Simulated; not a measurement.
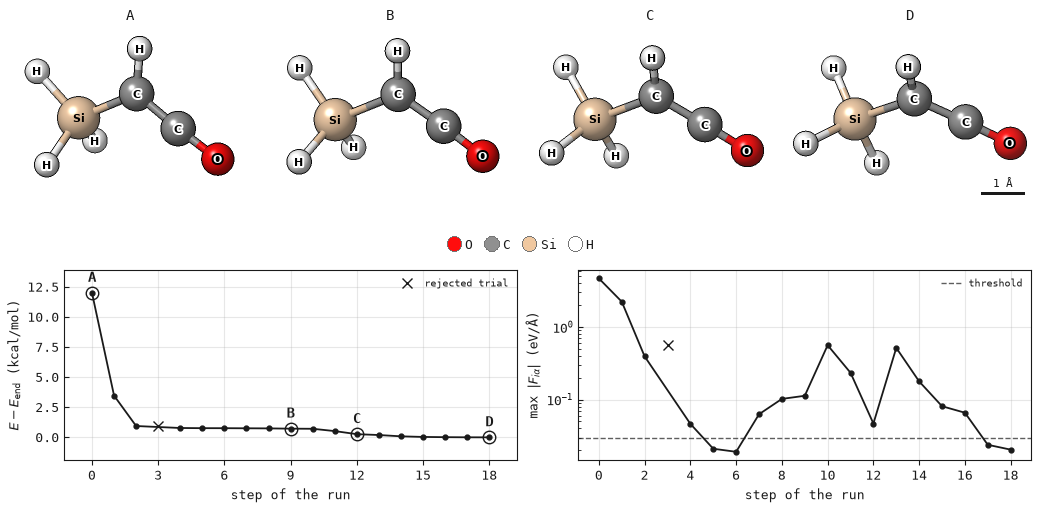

Frames of a relaxation of C2H4OSi (coarse preliminary run), marked on the history of the run. Style: ball-and-stick. Shown at a tilt.

The start comes from a force field.

Method: RKS PBE-D4/def2-SVP. Set-up: force threshold 0.03 eV/Å; at most 200 steps.

Q: Describe the path.

A: After 17 accepted moves (18 points after the start) the energy has fallen by 12.0 kcal/mol. Largest force component: 4.7 eV/Å at the start, 0.02 eV/Å at the end. The line search rejected the trial step at point 3 of the run, counted from 0. The forces were under the threshold at step 5 (counted from 0), but the run went on from there. The atom that moves furthest after the best rigid fit is an H atom (0.90 Å). Largest moves by element: H 0.90 Å, O 0.75 Å, C 0.29 Å, Si 0.10 Å. Among the contacts that change: C–Si 1.698 → 1.869 Å, C–O 1.209 → 1.174 Å, H–Si 1.481 → 1.506 Å, C–C 1.314 → 1.325 Å. Bond angles that change, for instance: C–Si–H 114.3° → 110.9°, H–Si–H 106.0° → 109.3°, H–Si–H 106.6° → 109.2°. Among other motions, groups turn about C–Si by about 60°. From step 0 to 9: an H atom moves most (0.20 Å), energy −11.3 kcal/mol. From step 9 to 12: an H atom moves most (0.37 Å), energy −0.46 kcal/mol. From step 12 to 18: an H atom moves most (0.35 Å), energy −0.26 kcal/mol.

```csv
step,"E − E(0), kcal/mol","largest force component, eV/Å",note
0,0.00,4.6905,
1,-8.54,2.2416,
2,-11.06,0.3941,
3,-11.06,0.5578,rejected
4,-11.23,0.0463,
5,-11.24,0.0210,
6,-11.24,0.0191,
7,-11.25,0.0629,
8,-11.26,0.1023,
9,-11.28,0.1130,
10,-11.29,0.5626,
11,-11.49,0.2346,
12,-11.74,0.0468,
13,-11.81,0.5170,
14,-11.92,0.1782,
15,-11.97,0.0811,
16,-11.99,0.0660,
17,-12.00,0.0238,
18,-12.01,0.0204,
```

A run of the calculation behind this (8 atoms in its input) needed 23 s on 2 threads of Arm Neoverse V1. Command: `dft run in.yaml --threads 2 --pin off --events-out ev --progress --plain --max-ram 4352MiB`. The host was shared, so the time is rough. The program was a development build.
